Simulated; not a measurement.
# From LDA to G0W0: AlGaP2 (zincblende [001] superlattice), part 2 of 2

How far does one-shot GW move the LDA gap of AlGaP2 (zincblende [001] superlattice)?

LDA, then G0W0 on it, plane waves, PAW. Known limits of the many-body steps: finite bands, screening cutoff and k mesh; no spin-orbit coupling in G0W0; d shells not analysed.

So far. Step 2 (Bands along the symmetry lines): Over mesh and path the gap is 1.151 eV, from k = Γ to k = (0.000, 0.000, 0.500), and equal within 1 meV to the least direct gap at k = Γ.

**3. The quasiparticle correction**

G0W0 replaces the xc potential by a self-energy built once from the orbitals of the start. Levels are corrected in the window of bands that the input names, at points of the mesh.

This step: G0W0 on LDA, plane waves, PAW.

Contents of input.yaml:

```yaml
crystal:
  lattice:
    - [3.8299841235, 0.0, 0.0]
    - [0.0, 3.8299841235, 0.0]
    - [0.0, 0.0, 32.4397634026]
  atoms:
    - { symbol: Ga, position: [0.0, 0.0, 0.0224343853] }
    - { symbol: P, position: [0.5, 0.0, 0.0637954948] }
    - { symbol: Ga, position: [0.5, 0.5, 0.1051226215] }
    - { symbol: P, position: [0.0, 0.5, 0.1464623437] }
    - { symbol: Ga, position: [0.0, 0.0, 0.1878039004] }
    - { symbol: P, position: [0.5, 0.0, 0.2291456451] }
    - { symbol: Ga, position: [0.5, 0.5, 0.2704873897] }
    - { symbol: P, position: [0.0, 0.5, 0.3118289465] }
    - { symbol: Ga, position: [0.0, 0.0, 0.3531686687] }
    - { symbol: P, position: [0.5, 0.0, 0.3944957954] }
    - { symbol: Ga, position: [0.5, 0.5, 0.4358569048] }
    - { symbol: P, position: [0.0, 0.5, 0.4773690039] }
    - { symbol: Al, position: [0.0, 0.0, 0.5191990442] }
    - { symbol: P, position: [0.5, 0.0, 0.5611632729] }
    - { symbol: Al, position: [0.5, 0.5, 0.6031584752] }
    - { symbol: P, position: [0.0, 0.5, 0.6451568191] }
    - { symbol: Al, position: [0.0, 0.0, 0.6871513693] }
    - { symbol: P, position: [0.5, 0.0, 0.7291456451] }
    - { symbol: Al, position: [0.5, 0.5, 0.7711399209] }
    - { symbol: P, position: [0.0, 0.5, 0.8131344711] }
    - { symbol: Al, position: [0.0, 0.0, 0.855132815] }
    - { symbol: P, position: [0.5, 0.0, 0.8971280172] }
    - { symbol: Al, position: [0.5, 0.5, 0.9390922459] }
    - { symbol: P, position: [0.0, 0.5, 0.9809222863] }
kpoints:
  mp_grid: { grid: [4, 4, 1] }
hamiltonian:
  xc: lda
scf:
  occupations: { method: fixed }
gw:
  n_empty_bands: 1420
  ecut_chi: 120.0
  qp_bands: [v4, c4]
  qp_kpoints: band_edges
  screening: { model: contour_deformation }
```

The run is started by

```bash
dft run input.yaml --threads 3 --pin off --max-ram 92160MiB --backend cuda --events-out ev --progress --plain --runs-dir out --devices 1 --max-vram 13GiB  # rebuilt from the run's record
```

Numbers of over 12 decimals in the logs are rounded to 6 here.

The program printed:

```text
GPUs: using 1 of 1 available (devices: 1).
[...]
GPU FFT provider: cuFFT
GPU libraries: cuBLAS 13.8.2, cuFFT 12.4.0, cuSOLVER 12.3.4
Crystal: 24 atoms, lattice volume = 475.852 Å³
Basis set: ecut = 420 eV, 9269 PW (Γ)
Bands: 102, of which v1, the nominal top of the filled ones, is band 78 counted from 1 (77 counted from 0)
Symmetry: 8 space group operations
[...]
k-points: 6 of 16
[...]
GPU buffer pool allocated for 164025 grid points (all kernels)
[...]
SCF iter   1: F=—  HF=-34042.359259 eV  |F-HF|=—  |Δ(HF+E_count)|=         —  Δρ=5.31e-3  dr2=1.15e-1  ethr=1.77e-3  ⟨swp⟩=6.3  Hψ=2225  notcnv=0  defer=124
[...]
SCF iter   8: F=-34042.331720 eV  HF=-34042.331720 eV  |F-HF|=5.17e-9  |Δ(HF+E_count)|=   5.41e-8  Δρ=3.28e-6  dr2=7.02e-8  ethr=6.41e-11  ⟨swp⟩=17.8  Hψ=3768  notcnv=0
SCF 1 converged in 8 iterations: F = -34042.331720 eV  dr2 = 7.02e-8
[...]
NSCF: frozen V_eff on 6 k-points
the band table was solved once the SCF had ended and its energy, with any forces and stress, was formed, with the checks that follow a solve (2577 applications of the Hamiltonian). They found nothing against the state; the energy, forces and stress were not computed again (output.eigenvalues in the input reference)
[...]
G₀W₀ screening: q 1/6
[... further progress lines ...]
[...]
SCF converged after 8 iterations
Free energy (F): -34042.331720 eV
[...]
Internal energy: -34042.331720 eV  (E = F + TS)
E sigma→0 (E₀):  -34042.331720 eV
Fermi energy:    6.239318 eV
[...]
--- Band table (eV; the first three rows and the last of 6) ---
  k-point 0: bands = [... 74 lower, 5.8647, 6.1997, 6.2393, 6.2393, 7.3690, 7.5886, 7.7666, 7.9066, ... 20 higher]
  k-point 1: bands = [... 74 lower, 5.5557, 5.6542, 5.7681, 6.0002, 8.2181, 8.3844, 8.4390, 8.6021, ... 20 higher]
  k-point 2: bands = [... 74 lower, 5.1703, 5.1714, 5.1722, 5.1778, 8.1375, 8.1633, 8.6949, 8.7139, ... 20 higher]
  k-point 5: bands = [... 74 lower, 3.6528, 3.6575, 3.6584, 3.6584, 7.4185, 7.4490, 8.0122, 8.0643, ... 20 higher]
--- G₀W₀: contour deformation, 7 samples at zero and on the imaginary axis and 1 off it, 16 q-points, 1420 empty bands' worth ---
  eigenvalues of the whole cell's RPA ε∞ on this k-mesh (on a slab, of 1 + 4πα/V) = 9.1335, 11.6262, 11.6262; static W/v taken at q = 0 is 0.080645
  bands read: the sum over 1498 bands ends inside a degenerate multiplet in 1 slot, whose members it reads at an even weight; the widest, k=0: bands 1498 to 1499 (counted from 1) at 1/2 each
  gw.qp_kpoints: band_edges: 4 of 6 stored k-points solved, in 1 pass; an edge of the gap read off the rows below is read off those points alone
    valence top: of the k-points left out ik 3 came nearest to being solved in a further pass, in band 78 (counted from 1, as in the quasiparticle table): it holds the edge there only if its correction is more favourable than any solved in that band by at least 1.067 eV; those differ by 0.127 eV
    conduction bottom: of the k-points left out ik 4 came nearest to being solved in a further pass, in band 79 (counted from 1, as in the quasiparticle table): it holds the edge there only if its correction is more favourable than any solved in that band by at least 1.092 eV; those differ by 0.245 eV
    ik  band        ε_KS         Σx   Σc(E_QP)       V_xc       Z   E_QP_lin       E_QP  E_QP is
     0    75      5.8647   -16.5880     1.3752   -14.7929  0.7629     5.4429     5.4448  root
     0    76      6.1997   -16.6329     1.0131   -15.2526  0.7675     5.8313     5.8325  root
     0    77      6.2393   -17.0893     1.2580   -15.4375  0.7659     5.8441     5.8455  root
     0    78      6.2393   -17.0893     1.2580   -15.4375  0.7659     5.8441     5.8455  root
     0    79      7.3690    -5.5042    -3.8407    -9.6362  0.7881     7.6611     7.6602  root
     0    80      7.5886    -6.1562    -3.8793   -10.3409  0.7877     7.8949     7.8939  root
     0    81      7.7666    -7.1552    -3.8894   -11.3440  0.7906     8.0669     8.0660  root
     0    82      7.9066    -6.6660    -3.9601   -10.9739  0.7862     8.2557     8.2544  root
     1    75      5.5557   -16.4176     1.2677   -14.7631  0.7642     5.1674     5.1689  root
     1    76      5.6542   -16.1781     1.5011   -14.1999  0.7591     5.1746     5.1771  root
     1    77      5.7681   -16.7174     1.4488   -14.8425  0.7619     5.3400     5.3420  root
     1    78      6.0002   -17.0674     1.3671   -15.2997  0.7643     5.5978     5.5995  root
     1    79      8.2181    -6.0687    -4.0365   -10.4581  0.7843     8.5724     8.5710  root
     1    80      8.3844    -6.5869    -4.0808   -11.0387  0.7835     8.7570     8.7553  root
     1    81      8.4390    -7.1384    -4.0950   -11.5963  0.7847     8.8034     8.8019  root
     1    82      8.6021    -9.1462    -4.1209   -13.7924  0.7797     9.1304     9.1274  root
     2    75      5.1703   -16.2640     1.4716   -14.3556  0.7601     4.7313     4.7335  root
     2    76      5.1714   -16.7677     1.6810   -14.6568  0.7587     4.7392     4.7415  root
     2    77      5.1722   -16.8142     1.6778   -14.7095  0.7589     4.7429     4.7452  root
     2    78      5.1778   -16.2889     1.4684   -14.3856  0.7603     4.7407     4.7430  root
     2    79      8.1375    -9.2166    -3.9917   -13.7184  0.7828     8.6503     8.6477  root
     2    80      8.1633    -9.2129    -3.9884   -13.7101  0.7827     8.6747     8.6721  root
     2    81      8.6949    -9.0957    -4.1352   -13.7322  0.7773     9.1991     9.1962  root
     2    82      8.7139    -9.0459    -4.1303   -13.6785  0.7774     9.2191     9.2161  root
     5    75      3.6528   -15.7784     2.1033   -13.1625  0.7417     3.1355     3.1402  root
     5    76      3.6575   -15.7373     2.1077   -13.1058  0.7415     3.1289     3.1338  root
     5    77      3.6584   -15.7991     2.1135   -13.1647  0.7420     3.1327     3.1375  root
     5    78      3.6584   -15.7991     2.1135   -13.1647  0.7420     3.1327     3.1375  root
     5    79      7.4185    -5.7950    -3.7069    -9.7670  0.7906     7.6843     7.6837  root
     5    80      7.4490    -5.8536    -3.7081    -9.8256  0.7906     7.7136     7.7129  root
     5    81      8.0122    -6.2413    -3.8253   -10.3346  0.7866     8.2809     8.2802  root
     5    82      8.0643    -6.3658    -3.8316   -10.4648  0.7871     8.3324     8.3316  root
```

Run time: 1.9 min. Hardware: 1 × NVIDIA H100 80GB HBM3 (shared by 6 runs) with 3 threads of AMD EPYC 7R13 (Zen 3), shared host; peak memory 5 GiB.

This step gave:

| Property | Result |
| --- | --- |
| bands summed | 1498 |
| RPA ε∞ on this mesh (eigenvalues) | 9.133, 11.63, 11.63 |
| plane waves in the screening matrix | 1445 |
| q-points in the mesh | 16 |
| G0W0 gap over the corrected points | 1.815 eV |
| k of the valence top | 0, 0, 0 |
| k of the conduction bottom | 0, 0, 0 |
| starting gap on the mesh | 1.130 eV |
| Z at the valence top | 0.7659 |
| Z at the conduction bottom | 0.7881 |
| least direct G0W0 gap over the corrected points | 1.815 eV |

Over 4 of 6 irreducible mesh points the G0W0 gap is 1.815 eV, direct, at k = Γ. The LDA gap of this run on the mesh is 1.130 eV. The two states that bound the G0W0 gap lie that far apart at the start, so the correction of the gap is 1.815 − 1.130 = +0.685 eV. The start of this run differs from the step before in mesh (6×6×2 and 4×4×1).

Labels follow the order of the start: v1 is the top filled band, c1 the lowest empty one; levels that stay degenerate share a row, the window can cut a multiplet, doubted levels are not marked in this list, bands outside the window were not corrected, and the list may be a part of the corrected levels. Levels before and after the correction, in eV, zero at the valence-band top of each column:

|  | conduction bottom | valence top |
| --- | --- | --- |
| Kohn-Sham | 1.13 | 0.00 |
| G0W0 | 1.81 | 0.00 |

|  | level | occupation | energy (eV) |
| --- | --- | --- | --- |
| Kohn-Sham | Γ v4 | 2 | -0.375 |
| Kohn-Sham | Γ v3 | 2 | -0.040 |
| Kohn-Sham | Γ v2-v1 | 2 | 0.000 |
| Kohn-Sham | Γ c1 | 0 | 1.130 |
| Kohn-Sham | Γ c2 | 0 | 1.349 |
| Kohn-Sham | Γ c3 | 0 | 1.527 |
| Kohn-Sham | Γ c4 | 0 | 1.667 |
| G0W0 | Γ v4 | 2 | -0.401 |
| G0W0 | Γ v3 | 2 | -0.013 |
| G0W0 | Γ v2-v1 | 2 | 0.000 |
| G0W0 | Γ c1 | 0 | 1.815 |
| G0W0 | Γ c2 | 0 | 2.048 |
| G0W0 | Γ c3 | 0 | 2.220 |
| G0W0 | Γ c4 | 0 | 2.409 |

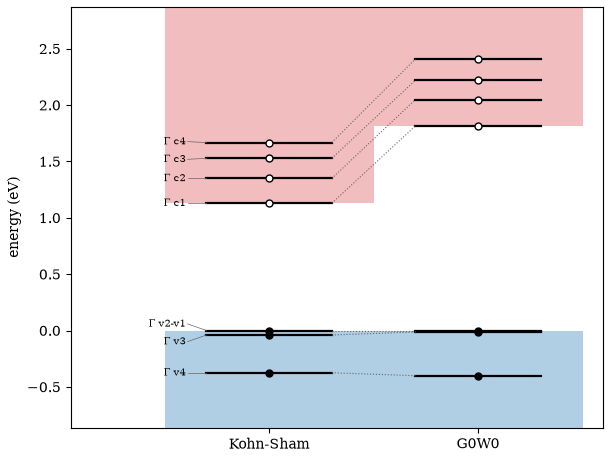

Levels before and after the correction. Shaded: valence and conduction bands. Filled marks are occupied levels, open marks empty ones.

The parts of the quasiparticle energy for the two states that bound the G0W0 gap, in eV on the run's own scale (QP = start + Σx + Σc − Vxc, with Σc at the quasiparticle energy):

| edge | k | band | start | Σx | Σc | Vxc | Z | QP |
| --- | --- | --- | --- | --- | --- | --- | --- | --- |
| valence top | Γ | 77 | 6.239 | −17.089 | 1.258 | −15.438 | 0.766 | 5.846 |
| conduction bottom | Γ | 79 | 7.369 | −5.504 | −3.841 | −9.636 | 0.788 | 7.660 |

**4. Spin-orbit coupling in LDA**

This run has two-component orbitals with spin-orbit coupling.

This step: DFT, LDA with spin-orbit coupling, plane waves, PAW.

Edit input.yaml of step 3 so:

```diff
@@ -31,3 +31,12 @@
 kpoints:
-  mp_grid: { grid: [4, 4, 1] }
+  mp_grid: { grid: [6, 6, 2] }
+  band_path:
+    path:
+      - [0.0, 0.0, 0.0]
+      - [0.0, 0.5, 0.0]
+      - [0.5, 0.5, 0.0]
+      - [0.0, 0.0, 0.5]
+      - [0.0, 0.5, 0.5]
+      - [0.5, 0.5, 0.5]
+    npoints: 1
 hamiltonian:
@@ -35,8 +44,8 @@
 scf:
-  occupations: { method: fixed }
-gw:
-  n_empty_bands: 1420
-  ecut_chi: 120.0
-  qp_bands: [v4, c4]
-  qp_kpoints: band_edges
-  screening: { model: contour_deformation }
+  occupations: { method: fermi_dirac, width: 0.02 }
+  n_extra_bands: 24
+magnetization:
+  noncollinear: true
+  spin_orbit: true
+output:
+  eigenvalues: true
```

The program printed:

```text
[...]
GPUs: using 1 of 1 available (devices: 1).
[...]
non-collinear run that drives no moment, with spin-orbit: no starting moment large enough to seed its density (crystal.atoms[].spin), no starting occupations that ask for one, no magnetisation constraint and no magnetic field, so the semilocal B_xc is pinned to zero
[...]
GPU FFT provider: cuFFT
GPU libraries: cuBLAS 13.8.2, cuFFT 12.4.0, cuSOLVER 12.3.4
Crystal: 24 atoms, lattice volume = 475.852 Å³
Basis set: ecut = 420 eV, 9269 PW (Γ)
Bands: 180, of which v1, the nominal top of the filled ones, is band 156 counted from 1 (155 counted from 0)
Symmetry: 8 space group operations + 8 with time reversal
[...]
k-points: 20 of 72
Projection manifold: j_resolved (fully-relativistic pseudo-atomic orbitals)
[...]
GPU buffer pool allocated for 164025 grid points (all kernels)
[...]
SCF iter   1: F=—  HF=-34046.880668 eV  |F-HF|=—  |Δ(HF+E_count)|=         —  Δρ=4.43e-2  dr2=1.03e1  dr2_m=0.00e0 (ungated)  ethr=3.10e-3  |M|=0.00e0 ∫|m|=0.00e0 μB  |m|>n=0.0e0 m-floor=0.0e0 τ_xc=0.0e0  β_m=0.30  ⟨swp⟩=8.0  Hψ=19801  notcnv=0  defer=22
[...]
spin=Noncollinear: Resta preconditioning applied to the charge; magnetization (m_x, m_y, m_z) channels mix plain (no charge-response kernel on spin).
SCF iter   2: F=—  HF=-34044.958241 eV  |F-HF|=—  |Δ(HF+E_count)|=    1.92e0  Δρ=3.17e-2  dr2=5.07e0  dr2_m=0.00e0 (ungated)  ethr=3.10e-3  |M|=0.00e0 ∫|m|=0.00e0 μB  |m|>n=0.0e0 m-floor=0.0e0 τ_xc=0.0e0  β_m=0.64  ⟨swp⟩=1.1  Hψ=4173  notcnv=0  defer=156
[...]
SCF iter  10: F=-34043.273875 eV  HF=-34043.273875 eV  |F-HF|=2.02e-8  |Δ(HF+E_count)|=   1.10e-8  Δρ=1.70e-6  dr2=3.02e-8  dr2_m=0.00e0 (ungated)  ethr=6.41e-11  |M|=0.00e0 ∫|m|=0.00e0 μB  |m|>n=0.0e0 m-floor=0.0e0 τ_xc=0.0e0  ⟨swp⟩=14.2  Hψ=14499  notcnv=0
SCF 1 converged in 10 iterations: F = -34043.273875 eV  dr2 = 3.02e-8
[...]
SCF converged after 10 iterations
Magnetization: |M| = 0.0000 μB,  M = (+0.0000, +0.0000, +0.0000) μB
Absolute magnetization: 0.0000 μB (∫|m|)
  site 0: m = (+0.0000, +0.0000, +0.0000) μB, |m| = 0.0000 μB  (R = 0.96 Å)
  site 1: m = (+0.0000, +0.0000, +0.0000) μB, |m| = 0.0000 μB  (R = 0.96 Å)
  site 2: m = (+0.0000, +0.0000, +0.0000) μB, |m| = 0.0000 μB  (R = 0.96 Å)
  site 3: m = (+0.0000, +0.0000, +0.0000) μB, |m| = 0.0000 μB  (R = 0.96 Å)
  site 4: m = (+0.0000, +0.0000, +0.0000) μB, |m| = 0.0000 μB  (R = 0.96 Å)
  site 5: m = (+0.0000, +0.0000, +0.0000) μB, |m| = 0.0000 μB  (R = 0.96 Å)
  site 6: m = (+0.0000, +0.0000, +0.0000) μB, |m| = 0.0000 μB  (R = 0.96 Å)
  site 7: m = (+0.0000, +0.0000, +0.0000) μB, |m| = 0.0000 μB  (R = 0.96 Å)
[...]
site 20: m = (+0.0000, +0.0000, +0.0000) μB, |m| = 0.0000 μB  (R = 0.97 Å)
  site 21: m = (+0.0000, +0.0000, +0.0000) μB, |m| = 0.0000 μB  (R = 0.97 Å)
  site 22: m = (+0.0000, +0.0000, +0.0000) μB, |m| = 0.0000 μB  (R = 0.97 Å)
  site 23: m = (+0.0000, +0.0000, +0.0000) μB, |m| = 0.0000 μB  (R = 0.97 Å)
Free energy (F): -34043.273875 eV
[...]
Internal energy: -34043.273875 eV  (E = F + TS)
E sigma→0 (E₀):  -34043.273875 eV
Fermi energy:    6.809514 eV
[...]
--- Band table (eV; the first three rows and the last of 20) ---
  k-point 0: bands = [... 152 lower, 6.2285, 6.2285, 6.2475, 6.2475, 7.3722, 7.3722, 7.5883, 7.5883, ... 20 higher]
  k-point 1: bands = [... 152 lower, 6.1982, 6.1982, 6.2364, 6.2364, 7.3719, 7.3719, 7.6014, 7.6014, ... 20 higher]
  k-point 2: bands = [... 152 lower, 5.8900, 5.8921, 6.1260, 6.1294, 7.8998, 7.9014, 8.0937, 8.0947, ... 20 higher]
  k-point 19: bands = [... 152 lower, 3.6054, 3.6054, 3.6179, 3.6179, 7.4565, 7.4565, 7.4925, 7.4925, ... 20 higher]
```

The job ended after 14 s (1 × NVIDIA H100 80GB HBM3 (shared by 6 runs) with 3 threads; peak memory 1.4 GiB; 30 s of CPU time).

Numbers from this step:

```yaml
gap: 1.124 eV
valence_top_at: Γ
conduction_bottom_at: Z
least_direct_gap: 1.125 eV
```

Over mesh and listed points the gap is 1.124 eV, from k = Γ to k = (0.000, 0.000, 0.500), and equal within 1 meV to the least direct gap at k = Γ. LDA+SOC against LDA: 1.124 − 1.151 = −0.027 eV, with the same mesh, set of files (read in its fully relativistic form for the spin-orbit run) and cutoff, and both edges at the same k points. The spin-orbit run sees mesh and listed points alone, so its gap is an upper bound: the coupling can move an edge off these points, the more so as this crystal has no centre of inversion, and the change over the zone, its sign included where it is small, is not known.

**5. Side by side**

Each gap is the least one over the points named; times are wall times on shared hosts, not benchmarks. A G0W0 time includes the run's own self-consistent start. Runs with listed points see these and the mesh alone, so an edge that moves elsewhere is missed. Rows marked * are further runs, not shown as steps, whose inputs differ from the G0W0 step on the same start in the columns given; solver thresholds can differ too.

| level | mesh | files, cutoff | bands summed, screening | points | gap (eV) | valence top | conduction bottom | least direct gap (eV) | time |
| --- | --- | --- | --- | --- | --- | --- | --- | --- | --- |
| LDA | 6×6×2 | soft_2 PAW, 420 eV | - | mesh and path | 1.151 | Γ | (0.000, 0.000, 0.500) | 1.152 | 18 s |
| LDA+SOC | 6×6×2 | soft_2 PAW, 420 eV | - | mesh and listed points | 1.124 | Γ | (0.000, 0.000, 0.500) | 1.125 | 14 s |
| G0W0@LDA* | 4×4×1 | soft_2 PAW, 420 eV | 437, 48 eV | 4 of 6 irreducible mesh points | 1.574 | Γ | Γ | 1.574 | 25 s |
| G0W0@LDA | 4×4×1 | soft_2 PAW, 420 eV | 1498, 120 eV | 4 of 6 irreducible mesh points | 1.815 | Γ | Γ | 1.815 | 1.9 min |

**6. Summary of results**

```
LDA gap over mesh and path                       : 1.151 eV, from k = Γ to k = (0.000, 0.000, 0.500), and equal within 1 meV to the least direct gap at k = Γ
G0W0@LDA gap over 4 of 6 irreducible mesh points : 1.815 eV, direct, at k = Γ
LDA+SOC gap over mesh and listed points          : 1.124 eV
GW settings                                      : 4×4×1 mesh, 1420 empty bands, screening to 120 eV
known limits                                     : finite bands, screening cutoff and k mesh; no spin-orbit coupling in G0W0; d shells not analysed
```

Over 4 of 6 irreducible mesh points the G0W0 gap is 1.815 eV, direct, at k = Γ. The LDA gap of this run on the mesh is 1.130 eV. The two states that bound the G0W0 gap lie that far apart at the start, so the correction of the gap is 1.815 − 1.130 = +0.685 eV. The valence state moves by 5.846 − 6.239 = −0.393 eV and the conduction state by 7.660 − 7.369 = +0.291 eV, on the run's own scale; with 437 bands the edge states move by +0.085 and +0.529 eV, so the split between the edges depends on the bands and cutoff. Over mesh and path, LDA puts the conduction bottom at k = (0.000, 0.000, 0.500), which is no corrected point. The start's gap on the mesh of the G0W0 run, 1.130 eV, is no wider than the 1.151 eV found there (the runs differ in mesh (6×6×2 and 4×4×1)), so it is not shown that this mesh misses an edge. Levels at other points were not corrected, so a lower G0W0 gap elsewhere in the zone is not ruled out. From 437 bands and 48 eV to 1498 bands and 120 eV the gap moves by 1.815 − 1.574 = +0.241 eV; bands and screening cutoff rise together, so their parts are not told apart. Two runs can't test a law of convergence, so the limit is not known. LDA+SOC against LDA: 1.124 − 1.151 = −0.027 eV, with the same mesh, set of files (read in its fully relativistic form for the spin-orbit run) and cutoff, and both edges at the same k points. The spin-orbit run sees mesh and listed points alone, so its gap is an upper bound: the coupling can move an edge off these points, the more so as this crystal has no centre of inversion, and the change over the zone, its sign included where it is small, is not known. What spin-orbit coupling does to the G0W0 levels was not computed, so no sum with the G0W0 gap is formed. The G0W0 runs are scalar-relativistic. One-shot GW is known to converge slowly in bands for compounds with shallow d shells. The cell holds Ga; the filling of the d shell and its place against the gap were not analysed here. No pair of G0W0 runs that differ in the mesh alone is shown (4×4×1 is a supercell whose nearest images lie 15 Å apart), so the error from the mesh is not known here. G0W0 is shown with one set of atomic data (soft_2 PAW), so the error from the files is not known here.

[Paths, hosts, dates, memory and timing lines, banners, echoed tables and standing remarks are left out of the program output.]

[Logs are printed without paths, hosts, clocks, repeated set-up lines and the standing remarks that a program may print on its own settings, such as how far it seeks lower states.]

[Runs of the session that timed out or met a known fault of the program may be left out.]

[Cells called generated may have been cut or substituted from an entry of the Crystallography Open Database or the Materials Project.]

[Hosts, paths, dates, database ids (printed as entryN), source tags and the programs' standing remarks are cut or masked in the printed files.]

[Where an RPA ε∞ is given, it is that of the G0W0 mesh and is not shown converged in it. Names of k-points follow the symmetry that the program found, which can be lower than the space group named. Band edges on a path are those of the sampled points; other points can move an edge, and change direct to indirect where valleys lie close.]

[Hybrid gaps are those of their k-mesh and are not shown converged in it.]
